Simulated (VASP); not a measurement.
# PtS₂, PtSe₂ and PtTe₂ side by side

PtS₂, PtSe₂ and PtTe₂ in single layers of one structure, each calculated in VASP with the r²SCAN functional and spin–orbit coupling. They differ in one element alone, S, Se and Te, which stand in one column of the periodic table. Each panel has its zero at its own valence-band top.

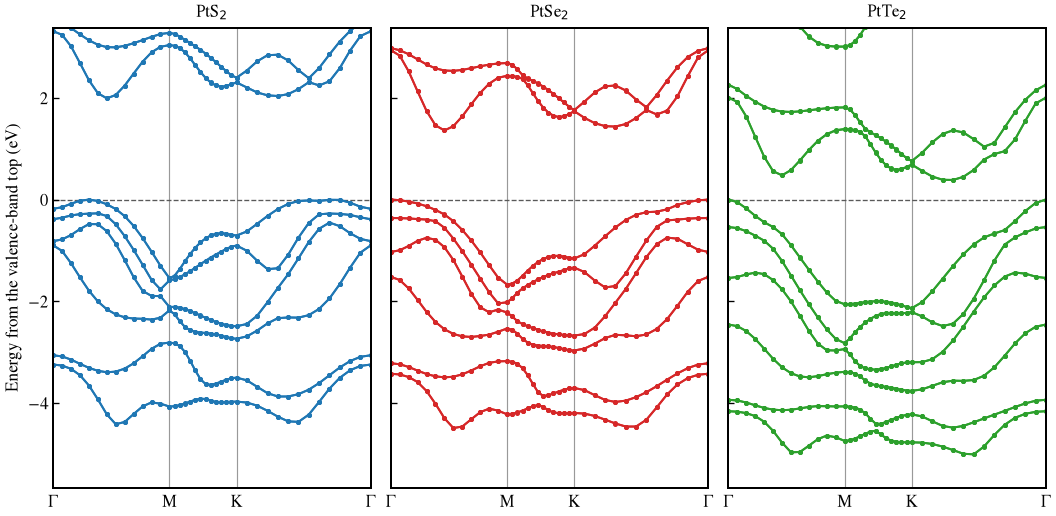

```
compound  a (Å)  gap on the path (eV)      kind                                     valence top                               conduction bottom
    PtS₂   3.52                  1.99  indirect  between Γ and M (about 31 % of the way from Γ)  between Γ and M (about 46 % of the way from Γ)
   PtSe₂   3.69                  1.36  indirect                                               Γ  between Γ and M (about 46 % of the way from Γ)
   PtTe₂   3.96                  0.38  indirect                                               Γ  between K and Γ (about 31 % of the way from K)
```

From PtS₂ to PtTe₂ the gap falls at each step, from 1.99 to 0.38 eV. All three gaps are indirect on this path. Spin–orbit coupling is included.

Measured cost of the runs behind these results (VASP, SCF and bands, r2SCAN+rVV10, spin-orbit, 3 atoms, cutoff 350 eV), on shared hosts:

| formula | k-mesh | hardware | wall time |
| --- | --- | --- | --- |
| PtS2 | 12×12×1 | 4 MPI ranks of Intel Xeon Platinum 8259CL at 2.50GHz (Skylake/Cascade Lake) | 10 min |
| PtSe2 | 9×9×1 | 4 MPI ranks of AMD EPYC 9R45 (Zen 5) | 8.3 min |
| Te2Pt | 9×9×1 | 4 MPI ranks of AMD EPYC 9R45 (Zen 5) | 6.8 min |
